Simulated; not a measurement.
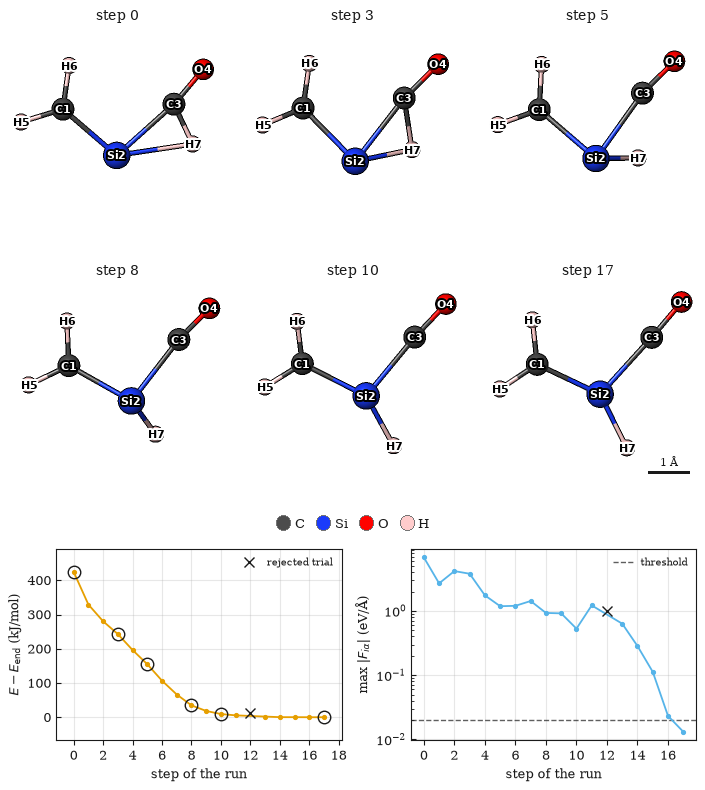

Frames of a relaxation of C₂H₃OSi (charge +1), marked on the history of the run. A ball-and-stick model, seen face on.

The run was meant to prepare an end point of a later path (hydrogen shift) calculation, from a guessed geometry; whether the relaxed structure still is that end point isn't judged here.

Theory: RKS revPBE-D4/def2-SVP.

Input
```yaml
crystal:
  periodic: [false, false, false]
  atoms:
    - { symbol: C, position_ang: [-0.65258, 1.00652, -0.3664] }
    - { symbol: Si, position_ang: [0.65361, 0.26718, 0.55528] }
    - { symbol: C, position_ang: [0.34493, -1.53002, 0.04798] }
    - { symbol: O, position_ang: [0.04338, -2.53518, -0.34089] }
    - { symbol: H, position_ang: [-0.84318, 2.07191, -0.36128] }
    - { symbol: H, position_ang: [-1.33082, 0.43091, -0.9867] }
    - { symbol: H, position_ang: [1.19309, -1.55134, 0.73228] }
total_charge: 1
basis:
  gaussian: { orbitals: def2-SVP }
hamiltonian:
  xc: revpbe
  dispersion: d4
relax:
  f_tol: 0.02
  max_steps: 50
```

Command:
```bash
dft run input.yaml --threads 1 --pin off --max-ram 2048MiB --backend cpu --events-out ev --progress --plain --runs-dir out
```

Describe the path.

Over 16 accepted moves (17 points after the start) the energy falls by 424.3 kJ/mol. Largest force component: 6.8 eV/Å at the start, 0.013 eV/Å at the end. The line search rejected the trial step at point 12 of the run, counted from 0. The largest move after the best rigid fit is that of H7, 1.49 Å. Largest moves by element: H 1.49 Å, O 0.59 Å, C 0.57 Å, Si 0.52 Å. Some distances before and after: C3–H7 1.090 → 2.787 Å, Si2–H7 1.905 → 1.481 Å, C1–Si2 1.761 → 1.732 Å, C1–H5 1.082 → 1.105 Å. Bonds break: C3–H7 (1.09 → 2.79 Å). Among the angles between lasting bonds that change: C1–Si2–C3 97.9° → 107.1°, Si2–C3–O4 171.8° → 177.9°, H5–C1–H6 114.5° → 116.6°. From step 0 to 3: H7 moves most (0.51 Å), energy −181.5 kJ/mol. From step 3 to 5: H7 moves most (0.39 Å), energy −88.0 kJ/mol. From step 5 to 8: H7 moves most (0.57 Å), energy −120.1 kJ/mol. From step 8 to 10: H7 moves most (0.35 Å), energy −25.3 kJ/mol. From step 10 to 17: Si2 moves most (0.30 Å), energy −9.26 kJ/mol.

```csv
step,"E − E(0), kJ/mol","largest force component, eV/Å",note
0,0.00,6.7825,
1,-95.23,2.6820,
2,-144.04,4.1627,
3,-181.50,3.7872,
4,-227.96,1.7459,
5,-269.54,1.1833,
6,-317.63,1.1999,
7,-357.87,1.4257,
8,-389.67,0.9299,
9,-405.95,0.9159,
10,-414.99,0.5294,
11,-418.76,1.2178,
12,-411.41,0.9868,rejected
13,-422.32,0.6325,
14,-424.05,0.2839,
15,-424.09,0.1126,
16,-424.25,0.0232,
17,-424.26,0.0132,
```

Run time: the revPBE-D4/def2-SVP relaxation behind this (7 atoms in its input) took 60 s on one thread (processor not recorded). The program was a development build.
